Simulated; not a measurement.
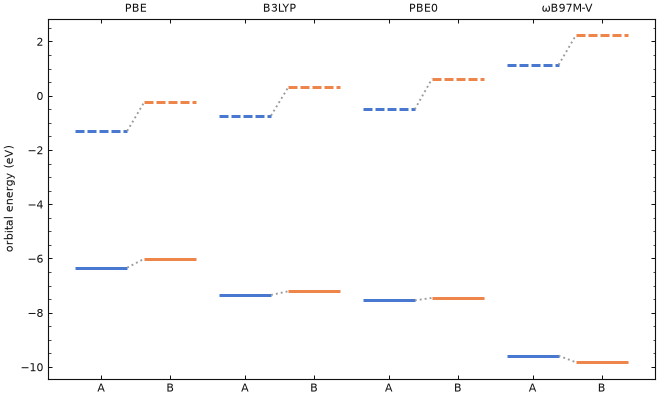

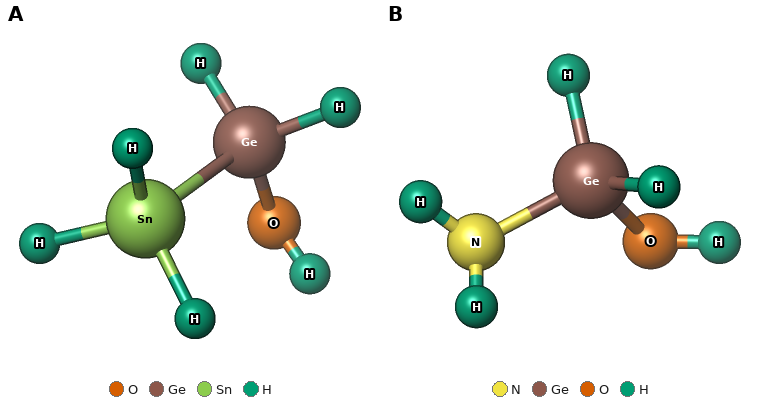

One change: A, SnGeH₆O (SMILES [OH][GeH2][SnH3]), becomes B, GeNH₅O (SMILES [NH2][GeH2][OH]). SnH₃ on Ge is replaced by NH₂. HOMO (solid) and LUMO (dashed) computed in def2-TZVPP at PBE0-D4/def2-TZVP geometries, both minima by their frequencies, gas phase. Empty levels above zero depend strongly on the basis.

Question: What does the change do to HOMO and LUMO?

Answer: PBE: the HOMO rises by 0.33 eV, the LUMO rises by 1.08 eV, and the separation goes from 5.04 to 5.78 eV. B3LYP: the HOMO rises by 0.13 eV, the LUMO rises by 1.05 eV, and the separation goes from 6.61 to 7.52 eV. PBE0: the HOMO rises by 0.09 eV, the LUMO rises by 1.13 eV, and the separation goes from 7.04 to 8.08 eV. ωB97M-V: the HOMO falls by 0.24 eV, the LUMO rises by 1.09 eV, and the separation goes from 10.72 to 12.06 eV.

Question: Do the functionals agree on the effect?

Answer: Not on every direction; the HOMO shift lies between −0.24 and 0.33 eV and the LUMO shift between 1.05 and 1.13 eV, while the separations themselves differ by up to 6.3 eV between functionals.

Known limits of this run: core potentials past krypton; spin-orbit coupling is left out, and with Sn it can shift these values.
